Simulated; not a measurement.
**WO: single-point calculation (part 1 of 3)**

- system: WO (Pm-3m, 2 atoms in the cell)
- method: DFT PBE+U, scalar-relativistic, plane waves, PAW, Ueff = 6 eV on W d

The structure was built on a prototype by a generator; it need not be a known phase. The run did not end well. It belongs to a series of runs on one base structure; here: large parallel starting moments. Figures and captions count atoms from 1; the log counts them from 0 in places.

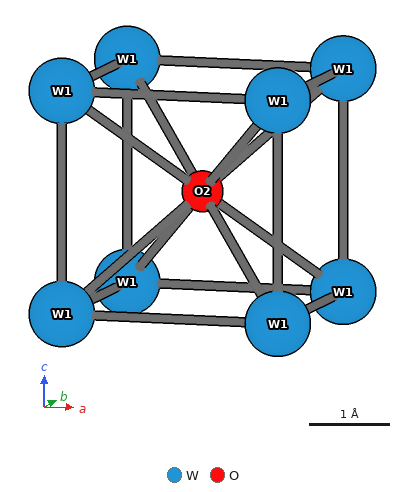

**Figure 1.** The input geometry (ball-and-stick view of the cell of the calculation, seen slightly off an axis; atoms are numbered from 1 in the order of the input).

### What the run reported

```tsv
quantity	value
outcome	stopped at the time limit
space group (tolerance 0.01 Å)	Pm-3m (221)
hardware	1 thread of Arm Neoverse N1, 60 GiB of memory available, shared host
wall time	4.2 min
peak memory	1.2 GiB
```

The run was cut off by its time limit, so the output is incomplete. The electronic state found may not be the lowest one. Notes on the run: the search outside the symmetry group is no proof of a minimum.

### Input
```yaml
crystal:
  lattice:
    - [2.8260125931, 0.0, 0.0]
    - [0.0, 2.8260125931, 0.0]
    - [0.0, 0.0, 2.8260125931]
  atoms:
    - { symbol: W, position: [0.0, 0.0, 0.0], spin: 2.5 }
    - { symbol: O, position: [0.5, 0.5, 0.5] }
basis:
  ecutwfc: 420
kpoints:
  mp_grid: { grid: [14, 14, 14] }
hamiltonian:
  xc: pbe
  hubbard: { sites: [{ species: W, l: d, u_eff: 6.0 }] }
scf:
  occupations: { method: gaussian, width: 0.05 }
output:
  forces: true
  stress: true
  eigenvalues: true
  populations: true
magnetization:
  spin_polarized: true
```

Launched with:
```bash
dft run input.yaml --threads 1 --pin off --max-ram 2560MiB --backend cpu --events-out ev --progress --plain --runs-dir out
```

### What the program printed
```
W: projections on atomic orbitals take those of the free atom [Kr 4d10 4f14] 5s2 5p6 5d4 6s2, of charge +0.00 (hamiltonian.pseudopotentials.projection_atoms); the dataset's partial waves leave at most 6.5e-5 of an orbital's norm unspanned inside its sphere
O: projections on atomic orbitals take those of the free atom [He] 2s2 2p4, of charge +0.00 (hamiltonian.pseudopotentials.projection_atoms); the dataset's partial waves leave at most 1.9e-8 of an orbital's norm unspanned inside its sphere
Engine: dft, aarch64-unknown-linux-gnu
Pseudopotentials: kind: paw
Pseudopotential: W, paw, valence charge 14, recommended cutoff 420 eV (normal), W.paw
Pseudopotential: O, paw, valence charge 6, recommended cutoff 420 eV (normal), O.paw
Functional definition: PBE
  parameter kappa = 0.804
  parameter beta = 0.06672455060314922
  exchange = pbe_x(kappa = kappa, mu = beta*pi^2/3)
  correlation = pbe_c(beta = beta)
Crystal: 2 atoms, lattice volume = 22.570 Å³
Basis set: ecut = 420 eV, 461 PW (Γ), exchange–correlation on 40×40×40 points (8 copies of the dense FFT grid, shifted against one another)
Bands: 16, of which v1, the nominal top of the filled ones, is band 10 counted from 1 (9 counted from 0)
Symmetry: 48 space group operations
Space group: Pm-3m (ITA 221), of the structure as read, at distance tolerance 2.8e-5 Å
Magnetic group: BNS 221.92 (UNI 1594), of the structure as read, at distance tolerance 2.8e-5 Å
k-points: 120 of 2744
Non-local potential: W, projectors of the file, l = 0: 3, l = 1: 2, l = 2: 2, l = 3: 1
Non-local potential: O, projectors of the file, l = 0: 2, l = 1: 2, l = 2: 1
PAW form: soft (Blöchl's): semilocal exchange-correlation on the pseudo side does not see the compensation charge
PAW one-centre angular grid: W, 590 points (default); XC on 64 Gauss nodes
PAW one-centre angular grid: O, 110 points (default); XC on 64 Gauss nodes
Initial density: superposition of atomic densities (chi_scale 0.1, normalization cell, long waves kept (reshape's long-wave potential 0.00 eV rms))
Starting moments: Σ|m| = 2.5 μB on 1 of 2 sites
Initial wavefunctions: pseudopotential atomic-orbital guess
Functional: x = pbe(κ = 0.804, μ = 0.2195149727645171), c = pbe(β = 0.06672455060314922)
```
